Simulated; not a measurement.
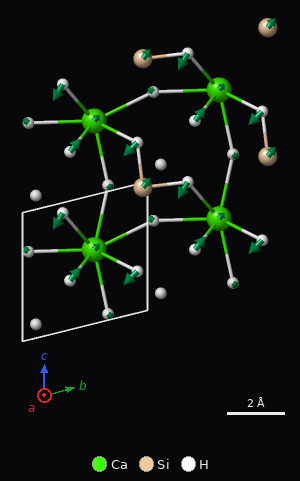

A relaxation of crystalline CaSiH$_{6}$ (built on the LaYMg6-38 type type). The starting structure is drawn; green arrows show the displacements (the part carried along by the change of the cell is left out), magnified 10 times.

The picture is a ball-and-stick view of the cell of the calculation, repeated 1 × 2 × 2 with one cell outlined, seen along the a axis.

These are results of DFT, r2SCAN+rVV10, plane waves, PAW, not measurements.

Input
```yaml
crystal:
  lattice:
    - [3.1362775178, 0.0, 0.0]
    - [0.0, 2.7826432208, 3.5590126048]
    - [0.0, -2.7826432208, 3.5590126048]
  atoms:
    - { symbol: Ca, position: [0.5, 0.5740795801, 0.5740795801] }
    - { symbol: Si, position: [0.0, 0.9634214073, 0.9634214073] }
    - { symbol: H, position: [0.0, 0.9193623653, 0.3229326617] }
    - { symbol: H, position: [0.0, 0.3229326617, 0.9193623653] }
    - { symbol: H, position: [0.0, 0.380300037, 0.380300037] }
    - { symbol: H, position: [0.5, 0.6846133419, 0.0480936144] }
    - { symbol: H, position: [0.5, 0.0480936144, 0.6846133419] }
    - { symbol: H, position: [0.5, 0.1071979923, 0.1071979923] }
kpoints:
  mp_grid: { grid: [8, 6, 6] }
hamiltonian:
  xc: r2scan
  dispersion: rvv10
scf:
  occupations: { method: fermi_dirac, width: 0.03 }
relax:
  f_tol: 0.01
  cell: {}
  max_steps: 120
```

Command:
```bash
dft run input.yaml --threads 4 --pin off --max-ram 4608MiB --backend cpu --events-out ev --progress --plain --runs-dir out
```

**Atoms of which element are displaced furthest, and by how much?**

Hydrogen: up to 0.069 Å, against 0.043 Å for silicon.

**What did the optimiser do to the structure, and how much energy did it gain?**

Over 8 accepted moves (10 points after the start) the energy falls by 6.9 meV per atom. The largest force component goes from 0.58 to 0.0024 eV/Å. The pressure goes from 0.53 to 0.00 GPa. At 2 points the geometry stayed and the basis and grid were re-selected for the new cell (energy shift of 0.1 meV per atom at most each time). The largest moves relative to the cell, 0.069 Å, are those of H3 and H4. H4 goes along [0 −2 −3]. By element the largest moves are H 0.069 Å, Si 0.043 Å, Ca 0.028 Å. The volume changes by +3.9 %, with a 3.136 → 3.081 Å (−1.8 %), b = c 4.518 → 4.642 Å (+2.7 %), α 76.0° → 76.6°. Some distances before and after: Ca1–H6 2.307 → 2.413 Å, Ca1–Ca1 3.136 → 3.081 Å, Si2–H3 1.588 → 1.564 Å, Ca1–H6 (another image) 2.313 → 2.335 Å. Among the angles between lasting bonds that change: H3–Si2–H4 90.0° → 96.9°, Ca1–H3–Si2 114.0° → 118.8°, Ca1–H3–Ca1 85.6° → 83.5°. The space group stays Amm2 (No. 38).

Run time: the r2SCAN+rVV10 relaxation behind this (8 atoms in its input) took 1.9 min of wall time on 4 threads of Intel Xeon at 2.5 GHz (Skylake/Cascade Lake), with a peak memory of 0.67 GiB. The host was shared, so the time is rough. The program was a development build.
